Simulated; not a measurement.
# Dielectric response of YN (110) films

Wanted: ε of rocksalt YN (110) by finite fields on slabs, and the band edges against the vacuum where run.

Method: plane-wave DFT, LDA, built-in PAW, in the first sound run; inputs show where later runs differ.

### 1. The structure

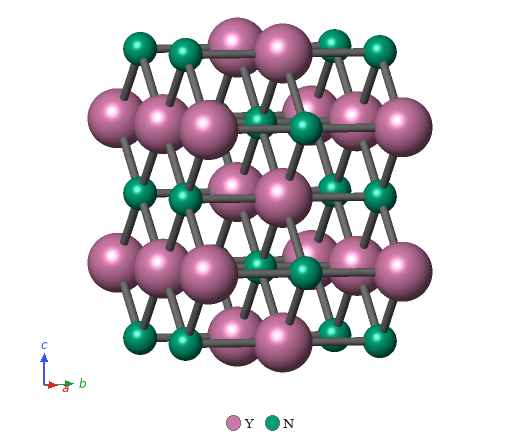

The starting structure, seen from the side, with the c axis up (yttrium pink, nitrogen teal). 2×1×1 cells are drawn. Some periodic images of atoms are drawn too.

The cell holds 10 atoms: 5 Y and 5 N. Its edges and angles: a = 3.451 Å, b = 4.880 Å, c = 24.901 Å, α = 90.0°, β = 90.0°, γ = 90.0°. It derives from YN (rocksalt YN). Vacuum lies along c.

Structure file:

```cif
data_structure
_symmetry_space_group_name_H-M 'P 1'
_symmetry_Int_Tables_number 1
_cell_length_a 3.4507
_cell_length_b 4.8800
_cell_length_c 24.9014
_cell_angle_alpha 90.000
_cell_angle_beta 90.000
_cell_angle_gamma 90.000
_cell_volume 419.32
loop_
_atom_site_label
_atom_site_type_symbol
_atom_site_fract_x
_atom_site_fract_y
_atom_site_fract_z
_atom_site_occupancy
Y1 Y 0.50000 0.50000 0.36143 1
N2 N 0.50000 0.00000 0.36143 1
Y3 Y 0.00000 0.00000 0.43071 1
N4 N 0.00000 0.50000 0.43071 1
Y5 Y 0.50000 0.50000 0.50000 1
N6 N 0.50000 0.00000 0.50000 1
Y7 Y 0.00000 0.00000 0.56929 1
N8 N 0.00000 0.50000 0.56929 1
Y9 Y 0.50000 0.50000 0.63857 1
N10 N 0.50000 0.00000 0.63857 1
```

### 2. Relaxing the slab, 10 atoms, units 5

i

The structure is relaxed first, because levels and dipoles at a surface follow the positions of the outer atoms.

File input.yaml:

```yaml
crystal:
  lattice:
    - [3.45068109, 0.0, 0.0]
    - [0.0, 4.88, 0.0]
    - [0.0, 0.0, 24.9013621844]
  atoms:
    - { symbol: "Y", position: [0.5, 0.5, 0.3614260109] }
    - { symbol: "N", position: [0.5, 0.0, 0.3614260109] }
    - { symbol: "Y", position: [0.0, 0.0, 0.4307130054] }
    - { symbol: "N", position: [0.0, 0.5, 0.4307130054] }
    - { symbol: "Y", position: [0.5, 0.5, 0.5] }
    - { symbol: "N", position: [0.5, 0.0, 0.5] }
    - { symbol: "Y", position: [0.0, 0.0, 0.5692869946] }
    - { symbol: "N", position: [0.0, 0.5, 0.5692869946] }
    - { symbol: "Y", position: [0.5, 0.5, 0.6385739891] }
    - { symbol: "N", position: [0.5, 0.0, 0.6385739891] }
kpoints:
  mp_grid: { grid: [10, 8, 1] }
hamiltonian:
  xc: lda
scf:
  occupations: { method: fermi_dirac, width: 0.03 }
  convergence: { dr2_threshold: 1.0e-09 }
efield:
  axis: 3
  dipole_correction: true
  ramp_position: 0.97
  ramp_width: 0.06
relax:
  f_tol: 0.003
  max_steps: 100
output:
  eigenvalues: true
  write_potential: true
  write_density: true
  volumetric_format: npy
```

Command:

```
dft run input.yaml --threads 4 --pin off --max-ram 12288MiB --backend cpu --events-out ev --progress --plain --runs-dir out
```

Numbers of over 12 decimals in the logs are rounded to 6 here.

Output:

```text
Engine: dft, aarch64-unknown-linux-gnu
Pseudopotentials: kind: paw
Pseudopotential: Y, paw, valence charge 11, recommended cutoff 420 eV (normal), Y.paw
Pseudopotential: N, paw, valence charge 5, recommended cutoff 420 eV (normal), N.paw
Functional definition: SPW92
  exchange = slater_x
  correlation = pw_c
Crystal: 10 atoms, lattice volume = 419.322 Å³
Basis set: ecut = 420 eV, 8169 PW (Γ)
Bands: 50, of which v1, the nominal top of the filled ones, is band 40 counted from 1 (39 counted from 0)
Symmetry: 4 space group operations
k-points: 30 of 80
Non-local potential: Y, projectors of the file, l = 0: 3, l = 1: 2, l = 2: 2, l = 3: 1
Non-local potential: N, projectors of the file, l = 0: 2, l = 1: 2, l = 2: 1
PAW form: soft (Blöchl's): semilocal exchange-correlation on the pseudo side does not see the compensation charge
PAW frozen core: Y, regenerated for the run's functional, and the local potential with it (the file was generated under x = pbe(κ = 0.804, μ = 0.219515), c = pbe(β = 0.066725))
PAW frozen core: N, regenerated for the run's functional, and the local potential with it (the file was generated under x = pbe(κ = 0.804, μ = 0.219515), c = pbe(β = 0.066725))
PAW one-centre angular grid: Y, 590 points (default); XC on 64 Gauss nodes
PAW one-centre angular grid: N, 110 points (default); XC on 64 Gauss nodes
Initial density: superposition of atomic densities (neutral atoms: chi_scale 0, normalization atom), corrected by the library's trained network
Initial wavefunctions: pseudopotential atomic-orbital guess
Functional: x = slater, c = lda
SCF iter   1: F=—  HF=-20609.987474 eV  |F-HF|=—  |Δ(HF+E_count)|=         —  Δρ=8.84e-3  dr2=7.74e-1  ethr=1.77e-3  p=0.000 e·Å  D=4.43e-14 V/Å  ΔV_dip=-0.00 eV  dr2_dipole=2.00e-10  V_vac-E_F(+/−)=3.07/3.07 eV  ⟨swp⟩=13.9  Hψ=8160  notcnv=0  defer=12
efield: sawtooth ramp at fractional position 0.9700 (set: `efield.ramp_position`, or a place that a band, a saddle search or an elastic batch's reference lends), width 0.0600; the density the first Hamiltonian is built on has a dipole p = 0.000 e·Å; the dipole correction subtracts the counter field D = 4.43e-14 V/Å, which shifts the + side's vacuum level by -0.00 eV against the − side's; the planar-averaged density in the ramp window peaks in size at 5.9e-6 e/Å³
preconditioner: auto → LDOS  [metal: Δε(μ)=0.078 eV  Ē_g=14.218 eV  σ=0.030 eV  W_gap=0.46  n_scr=56 (ndim 8)  ℏωp=15.2 eV  f_vac=0.581  D(μ)=1.54/eV (n_scr^D=6)  β→1.0]
SCF iter   2: F=—  HF=-20610.449074 eV  |F-HF|=—  |Δ(HF+E_count)|=   4.62e-1  Δρ=2.24e-2  dr2=3.00e0  ethr=9.68e-4  p=-0.000 e·Å  D=-2.07e-5 V/Å  ΔV_dip=0.00 eV  dr2_dipole=5.34e-10  V_vac-E_F(+/−)=3.47/3.47 eV  ⟨swp⟩=3.7  Hψ=2768  notcnv=0  defer=88  recentre
SCF iter   3: F=—  HF=-20609.888427 eV  |F-HF|=—  |Δ(HF+E_count)|=   5.61e-1  Δρ=2.61e-3  dr2=3.45e-2  ethr=9.68e-4  p=-0.000 e·Å  D=-1.17e-5 V/Å  ΔV_dip=0.00 eV  dr2_dipole=1.55e-9  V_vac-E_F(+/−)=3.22/3.22 eV  ⟨swp⟩=3.0  Hψ=2480  notcnv=0  defer=97
SCF iter   4: F=—  HF=-20609.881757 eV  |F-HF|=—  |Δ(HF+E_count)|=   6.67e-3  Δρ=8.88e-4  dr2=3.52e-3  ethr=4.31e-5  p=-0.000 e·Å  D=-7.18e-6 V/Å  ΔV_dip=0.00 eV  dr2_dipole=1.97e-11  V_vac-E_F(+/−)=3.17/3.17 eV  ⟨swp⟩=2.1  Hψ=2381  notcnv=0  defer=104
SCF iter   5: F=—  HF=-20609.881378 eV  |F-HF|=—  |Δ(HF+E_count)|=   3.79e-4  Δρ=3.20e-4  dr2=5.83e-4  ethr=4.40e-6  p=-0.000 e·Å  D=-2.68e-6 V/Å  ΔV_dip=0.00 eV  dr2_dipole=1.80e-10  V_vac-E_F(+/−)=3.16/3.16 eV  ⟨swp⟩=2.0  Hψ=2125  notcnv=0  defer=104
SCF iter   6: F=—  HF=-20609.881344 eV  |F-HF|=—  |Δ(HF+E_count)|=   3.35e-5  Δρ=9.84e-5  dr2=4.90e-5  ethr=7.28e-7  p=-0.000 e·Å  D=-1.18e-6 V/Å  ΔV_dip=0.00 eV  dr2_dipole=3.88e-11  V_vac-E_F(+/−)=3.16/3.16 eV  ⟨swp⟩=2.0  Hψ=2187  notcnv=0  defer=104
SCF iter   7: F=—  HF=-20609.881349 eV  |F-HF|=—  |Δ(HF+E_count)|=   4.95e-6  Δρ=4.13e-5  dr2=7.78e-6  ethr=6.12e-8  p=-0.000 e·Å  D=-2.11e-7 V/Å  ΔV_dip=0.00 eV  dr2_dipole=3.73e-11  V_vac-E_F(+/−)=3.15/3.15 eV  ⟨swp⟩=2.0  Hψ=2219  notcnv=0  defer=104
SCF iter   8: F=—  HF=-20609.881350 eV  |F-HF|=—  |Δ(HF+E_count)|=   6.21e-7  Δρ=1.70e-5  dr2=1.81e-6  ethr=9.72e-9  p=-0.000 e·Å  D=-1.79e-7 V/Å  ΔV_dip=0.00 eV  dr2_dipole=2.58e-12  V_vac-E_F(+/−)=3.15/3.15 eV  ⟨swp⟩=2.0  Hψ=1962  notcnv=0  defer=104
SCF iter   9: F=—  HF=-20609.881433 eV  |F-HF|=—  |Δ(HF+E_count)|=   8.28e-5  Δρ=5.11e-6  dr2=1.48e-7  ethr=2.26e-9  p=0.000 e·Å  D=3.34e-7 V/Å  ΔV_dip=-0.00 eV  dr2_dipole=3.35e-11  V_vac-E_F(+/−)=3.15/3.15 eV  ⟨swp⟩=2.0  Hψ=1951  notcnv=0  defer=104
SCF iter  10: F=—  HF=-20609.881433 eV  |F-HF|=—  |Δ(HF+E_count)|=   5.44e-8  Δρ=2.10e-6  dr2=3.60e-8  ethr=1.85e-10  p=-0.000 e·Å  D=-4.17e-7 V/Å  ΔV_dip=0.00 eV  dr2_dipole=4.79e-11  V_vac-E_F(+/−)=3.15/3.15 eV  ⟨swp⟩=2.3  Hψ=2259  notcnv=0  defer=104
SCF iter  11: F=—  HF=-20609.881433 eV  |F-HF|=—  |Δ(HF+E_count)|=   8.64e-9  Δρ=1.64e-6  dr2=1.59e-8  ethr=4.50e-11  p=0.000 e·Å  D=6.37e-7 V/Å  ΔV_dip=-0.00 eV  dr2_dipole=1.15e-10  V_vac-E_F(+/−)=3.15/3.15 eV  ⟨swp⟩=2.0  Hψ=2042  notcnv=0  defer=104
SCF iter  12: F=—  HF=-20609.881433 eV  |F-HF|=—  |Δ(HF+E_count)|=  5.42e-10  Δρ=5.20e-7  dr2=1.16e-9  ethr=1.98e-11  p=-0.000 e·Å  D=-1.36e-7 V/Å  ΔV_dip=0.00 eV  dr2_dipole=4.70e-12  V_vac-E_F(+/−)=3.15/3.15 eV  ⟨swp⟩=2.0  Hψ=1944  notcnv=0  defer=104
SCF iter  13: F=-20609.881433 eV  HF=-20609.881433 eV  |F-HF|=1.67e-10  |Δ(HF+E_count)|=  4.69e-10  Δρ=2.77e-7  dr2=2.44e-10  ethr=1.25e-12  p=0.000 e·Å  D=2.76e-8 V/Å  ΔV_dip=-0.00 eV  dr2_dipole=3.35e-13  V_vac-E_F(+/−)=3.15/3.15 eV  ⟨swp⟩=22.0  Hψ=10018  notcnv=0
SCF 1 converged in 13 iterations: F = -20609.881433 eV  dr2 = 2.44e-10
  greatest PAW one-centre occupation: 0.992 electrons in one spin orbital (limit 2), on the Y atom at site 6 (counted from 0), in its partial waves of l = 0
relax step   1: F+E_penalty+E_count = -20609.88143269 eV  Δ(F+E_penalty+E_count) = +0.000e0 eV  max|allowed force component| = 1.483e0 eV/Å  Δτ_max = 0.0000 Å  (13 SCF iters, accepted)
Initial density: handed on by an earlier stage of this run
Initial wavefunctions: those handed on with the density
iter 1 solved again at ethr=1.73e-3 eV; its pass at ethr=3.10e-3 eV (dr2=1.38e0 eV) is discarded
SCF iter   1: F=—  HF=-20610.957106 eV  |F-HF|=—  |Δ(HF+E_count)|=         —  Δρ=1.37e-2  dr2=1.40e0  ethr=1.73e-3  p=0.000 e·Å  D=2.76e-8 V/Å  ΔV_dip=-0.00 eV  dr2_dipole=8.22e-13  V_vac-E_F(+/−)=3.36/3.36 eV  ⟨swp⟩=1.0  Hψ=6182  notcnv=0  defer=58
[...]
iter 11 did not close the SCF: its close was put off until two iterations running show no level that it waits for move by more than its bar (scf_convergence_deferred on its scf_iter line)
SCF iter  11: F=-20610.533904 eV  HF=-20610.533904 eV  |F-HF|=5.09e-11  |Δ(HF+E_count)|=   2.65e-9  Δρ=2.38e-7  dr2=4.03e-10  ethr=1.25e-12  p=0.000 e·Å  D=4.39e-8 V/Å  ΔV_dip=-0.00 eV  dr2_dipole=1.38e-12  V_vac-E_F(+/−)=2.76/2.76 eV  ⟨swp⟩=24.3  Hψ=11244  notcnv=0
SCF iter  12: F=-20610.533904 eV  HF=-20610.533904 eV  |F-HF|=3.78e-10  |Δ(HF+E_count)|=  2.40e-10  Δρ=3.22e-7  dr2=6.27e-10  ethr=1.00e-12  p=-0.000 e·Å  D=-7.28e-8 V/Å  ΔV_dip=0.00 eV  dr2_dipole=3.37e-12  V_vac-E_F(+/−)=2.76/2.76 eV  ⟨swp⟩=6.0  Hψ=8455  notcnv=0
the search or the solves at the SCF's close seem to have found levels that the self-consistency loop had missed (the run counts 1). By its estimate they hold under 1e-12 electrons; where the run keeps them, the occupations were computed again with them
SCF 3 converged in 12 iterations: F = -20610.533904 eV  dr2 = 6.27e-10
relax step   3: F+E_penalty+E_count = -20610.53390427 eV  Δ(F+E_penalty+E_count) = +5.915e-2 eV  max|allowed force component| = 6.690e-1 eV/Å  Δτ_max = 0.1678 Å  (12 SCF iters, rejected (line search))
[...]
relax step   4: F+E_penalty+E_count = -20610.66313790 eV  Δ(F+E_penalty+E_count) = -7.008e-2 eV  max|allowed force component| = 2.914e-2 eV/Å  Δτ_max = 0.0722 Å  (11 SCF iters, accepted)
[...]
relax step   5: F+E_penalty+E_count = -20610.66323258 eV  Δ(F+E_penalty+E_count) = -9.468e-5 eV  max|allowed force component| = 4.271e-3 eV/Å  Δτ_max = 0.0016 Å  (9 SCF iters, accepted)
SCF iter   1: F=—  HF=-20610.663156 eV  |F-HF|=—  |Δ(HF+E_count)|=         —  Δρ=1.95e-5  dr2=8.48e-6  ethr=4.53e-8  p=0.000 e·Å  D=6.23e-8 V/Å  ΔV_dip=-0.00 eV  dr2_dipole=4.68e-13  V_vac-E_F(+/−)=2.95/2.95 eV  ⟨swp⟩=2.0  Hψ=2234  notcnv=0
efield: sawtooth ramp at fractional position 0.9700 (set: `efield.ramp_position`, or a place that a band, a saddle search or an elastic batch's reference lends), width 0.0600; the density the first Hamiltonian is built on has a dipole p = 0.000 e·Å; the dipole correction subtracts the counter field D = 6.23e-8 V/Å, which shifts the + side's vacuum level by -0.00 eV against the − side's; the planar-averaged density in the ramp window peaks in size at 3.4e-7 e/Å³
preconditioner: auto → LDOS  [metal: Δε(μ)=0.060 eV  Ē_g=14.431 eV  σ=0.030 eV  W_gap=0.39  n_scr=56 (ndim 8)  ℏωp=15.2 eV  f_vac=0.595  D(μ)=1.62/eV (n_scr^D=6)  β→1.0]
SCF iter   2: F=—  HF=-20610.663151 eV  |F-HF|=—  |Δ(HF+E_count)|=   5.18e-6  Δρ=2.09e-5  dr2=5.82e-6  ethr=1.06e-8  p=0.000 e·Å  D=4.98e-9 V/Å  ΔV_dip=-0.00 eV  dr2_dipole=9.14e-13  V_vac-E_F(+/−)=2.95/2.95 eV  ⟨swp⟩=2.0  Hψ=2303  notcnv=0
SCF iter   3: F=—  HF=-20610.663234 eV  |F-HF|=—  |Δ(HF+E_count)|=   8.30e-5  Δρ=1.13e-5  dr2=9.68e-7  ethr=7.27e-9  p=0.000 e·Å  D=9.98e-8 V/Å  ΔV_dip=-0.00 eV  dr2_dipole=8.86e-13  V_vac-E_F(+/−)=2.95/2.95 eV  ⟨swp⟩=2.0  Hψ=1999  notcnv=0
SCF iter   4: F=—  HF=-20610.663234 eV  |F-HF|=—  |Δ(HF+E_count)|=   1.07e-7  Δρ=2.94e-6  dr2=5.96e-8  ethr=1.21e-9  p=0.000 e·Å  D=1.86e-8 V/Å  ΔV_dip=-0.00 eV  dr2_dipole=2.32e-13  V_vac-E_F(+/−)=2.95/2.95 eV  ⟨swp⟩=2.0  Hψ=1894  notcnv=0
SCF iter   5: F=—  HF=-20610.663234 eV  |F-HF|=—  |Δ(HF+E_count)|=   3.05e-8  Δρ=1.04e-6  dr2=6.71e-9  ethr=7.45e-11  p=0.000 e·Å  D=2.75e-8 V/Å  ΔV_dip=-0.00 eV  dr2_dipole=4.86e-17  V_vac-E_F(+/−)=2.95/2.95 eV  ⟨swp⟩=2.6  Hψ=2027  notcnv=0
SCF iter   6: F=-20610.663234 eV  HF=-20610.663234 eV  |F-HF|=3.24e-9  |Δ(HF+E_count)|=   2.28e-8  Δρ=2.86e-7  dr2=4.49e-10  ethr=1.25e-12  p=0.000 e·Å  D=1.05e-8 V/Å  ΔV_dip=-0.00 eV  dr2_dipole=2.91e-14  V_vac-E_F(+/−)=2.95/2.95 eV  ⟨swp⟩=9.6  Hψ=9962  notcnv=0
SCF 6 converged in 6 iterations: F = -20610.663234 eV  dr2 = 4.49e-10
relax step   6: F+E_penalty+E_count = -20610.66323399 eV  Δ(F+E_penalty+E_count) = -1.406e-6 eV  max|allowed force component| = 8.136e-4 eV/Å  Δτ_max = 0.0004 Å  (6 SCF iters, accepted)
WARN: The output density's exchange-correlation potential varies sharply where the density is thin. Do not read a vacuum level from v_tot or v_xc, or from such a field of the output density. On a cell that repeats whose density bears no net charge and no dipole along the vacuum's axis use v_es (v_loc + v_h of the components); under efield.dipole_correction with no amplitude use v_es + v_field, which holds any externa [...]
SCF converged after 6 iterations
Free energy (F): -20610.663234 eV
Harris-Foulkes:  -20610.663234 eV  (|F-HF|=3.24e-9)
Internal energy: -20610.658587 eV  (E = F + TS)
E sigma→0 (E₀):  -20610.660911 eV
Entropy (-TS):   -0.004647 eV (-0.465 meV/atom)
Fermi energy:    2.374371 eV
Dipole field:    D = 0.000000 V/Å  (p = 0.000000 e·Å, saw-weighted, corrected)
Work function:   Φ+ = 2.9522 eV   Φ− = 2.9522 eV
Levels:          The Fermi level and band energies are counted from a zero that moves with the ramp; work functions are not
--- Per-component energies (eV) ---
  E_band       = -1062.553323
  E_kinetic    = 2182.335251
  E_local      = -67085.937473  (includes V_loc(G=0)·N_el)
  E_nonlocal   = 502.969892
  E_hartree    = 32549.841131
  E_xc         = -1162.259861
  E_vxc        = -1381.007566  (∫ρ·V_xc dr)
  E_paw        = -14209.857330  (= ΣΔE_a)
  E_vpaw       = -380.593296  (= ΣTr[D̂ρ^β])
  E_aug_tail   = 0.000445  (compensation charges beyond the density's cutoff)
  E_efield     = 0.000000  (sawtooth field / dipole correction)
  E_vefield    = 0.000000  (∫n·V_field dr)
  E_ewald      = 26610.201209
  E_core_change = 2.048149  (= ΣΔE_core)
  E_smearing   = -0.004647  (= −TS)
  E_closure    = -0.000000  (closes the sum)
  Σ components = -20610.663234   (vs F -20610.663234, Δ=0.00e0)
--- Forces (eV/Å), atoms counted from 1 ---
  atom   1  Y      0.00000000     0.00000000    -0.00047930
  atom   2  N     -0.00000000     0.00000000     0.00041083
  atom   3  Y      0.00000000     0.00000000    -0.00081368
  atom   4  N     -0.00000000    -0.00000000     0.00008337
  atom   5  Y      0.00000000     0.00000000    -0.00000665
  atom   6  N     -0.00000000    -0.00000000     0.00000153
  atom   7  Y     -0.00000000    -0.00000000     0.00081300
  atom   8  N      0.00000000     0.00000000    -0.00008507
  atom   9  Y     -0.00000000    -0.00000000     0.00048627
  atom  10  N      0.00000000    -0.00000000    -0.00041134
  max |Σ_I F_I| component: 1.03e-6 eV/Å
--- Band table (eV; the first three rows and the last of 30) ---
  k-point 0: bands = [... 36 lower, 1.5684, 1.7278, 1.7710, 2.3761, 2.3933, 3.1120, 3.2808, 4.6965, ... 6 higher]
  k-point 1: bands = [... 36 lower, 1.3065, 1.5162, 1.7235, 2.3157, 2.4035, 3.1166, 3.2759, 4.6513, ... 6 higher]
  k-point 2: bands = [... 36 lower, 0.4911, 1.4005, 1.6527, 2.1597, 2.4541, 3.1593, 3.3076, 4.6292, ... 6 higher]
  k-point 29: bands = [... 36 lower, 0.6147, 0.7960, 1.2592, 1.2866, 3.9205, 3.9460, 5.5962, 5.6378, ... 6 higher]
--- Relaxed structure (6 steps of the walk, 5 accepted, 0 SCFs on fresh bases) ---
  F+E_penalty+E_count = -20610.66323399 eV   max|allowed force component| = 8.136e-4 eV/Å
  atoms:
    - { symbol: Y, position: [0.5, 0.500000, 0.368413] }
    - { symbol: N, position: [0.5, 0, 0.371176] }
    - { symbol: Y, position: [4.479621573725011e-19, 0, 0.429595] }
    - { symbol: N, position: [9.768267533511261e-19, 0.500000, 0.428275] }
    - { symbol: Y, position: [0.5, 0.500000, 0.500000] }
    - { symbol: N, position: [0.5, 0, 0.500000] }
    - { symbol: Y, position: [-4.479620892959967e-19, 0, 0.570405] }
    - { symbol: N, position: [-9.76828155819901e-19, 0.500000, 0.571725] }
    - { symbol: Y, position: [0.5, 0.500000, 0.631587] }
    - { symbol: N, position: [0.5, 0, 0.628824] }
```

Run time: 1.9 min. Hardware: 4 threads of Arm Neoverse V2, shared host; peak memory 0.98 GiB.

Step by step:

| step | energy less that of the first step (eV) | largest force component (eV/Å) |
| --- | --- | --- |
| 1 | 0.0000 | 1.4832 |
| 2 | -0.7116 | 0.5237 |
| 3 | -0.6525 | 0.6690 |
| 4 | -0.7817 | 0.0291 |
| 5 | -0.7818 | 0.0043 |
| 6 | -0.7818 | 0.0008 |

Relaxation step 3 was tried and not accepted.

Forces are held to the 4 operations that the run works with; a distortion that breaks them can't arise in this run.

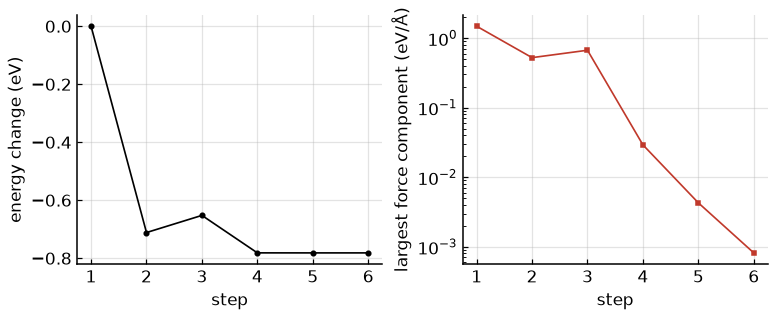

Energy and largest force along the relaxation.

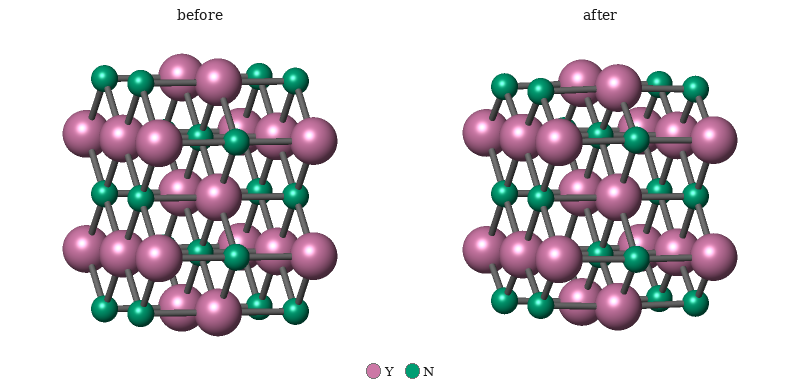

Before and after, at one scale.

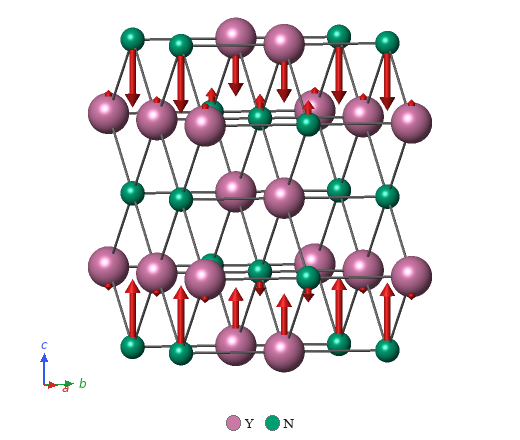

Displacements in the relaxation, exaggerated; the longest in the cell stands for 0.24 Å. 2×1×1 cells are drawn. Some periodic images of atoms are drawn too.

The atoms that moved most (Å):

| atom | dx | dy | dz | length |
| --- | --- | --- | --- | --- |
| N10 | 0.000 | 0.000 | -0.243 | 0.243 |
| N2 | 0.000 | 0.000 | 0.243 | 0.243 |
| Y9 | 0.000 | 0.000 | -0.174 | 0.174 |
| Y1 | 0.000 | 0.000 | 0.174 | 0.174 |
| N8 | 0.000 | 0.000 | 0.061 | 0.061 |
| N4 | 0.000 | 0.000 | -0.061 | 0.061 |
| Y3 | 0.000 | 0.000 | -0.028 | 0.028 |
| Y7 | 0.000 | 0.000 | 0.028 | 0.028 |

Final coordinates:

```cif
data_structure
_symmetry_space_group_name_H-M 'P 1'
_symmetry_Int_Tables_number 1
_cell_length_a 3.4507
_cell_length_b 4.8800
_cell_length_c 24.9014
_cell_angle_alpha 90.000
_cell_angle_beta 90.000
_cell_angle_gamma 90.000
_cell_volume 419.32
loop_
_atom_site_label
_atom_site_type_symbol
_atom_site_fract_x
_atom_site_fract_y
_atom_site_fract_z
_atom_site_occupancy
Y1 Y 0.50000 0.50000 0.36841 1
N2 N 0.50000 0.00000 0.37118 1
Y3 Y 0.00000 0.00000 0.42959 1
N4 N 0.00000 0.50000 0.42827 1
Y5 Y 0.50000 0.50000 0.50000 1
N6 N 0.50000 0.00000 0.50000 1
Y7 Y 0.00000 0.00000 0.57041 1
N8 N 0.00000 0.50000 0.57173 1
Y9 Y 0.50000 0.50000 0.63159 1
N10 N 0.50000 0.00000 0.62882 1
```

This step gave:

```
energy at zero smearing : -20610.6609 eV
upper work function     : 2.952 eV
dipole along the normal : 3.92e-7 e·Å
```

[end of part 1 of 4]

[Logs are printed without paths, hosts, clocks, repeated set-up lines and the standing remarks that a program may print on its own settings, such as how far it seeks lower states.]

[Hosts, paths, dates, database ids (printed as entryN), source tags and the programs' standing remarks are cut or masked in the printed files.]

[Maps of the electrostatic potential energy from the program leave out the sawtooth potential of an applied field or a dipole correction, so their vacuum need not be flat; planar profiles and work functions include it.]
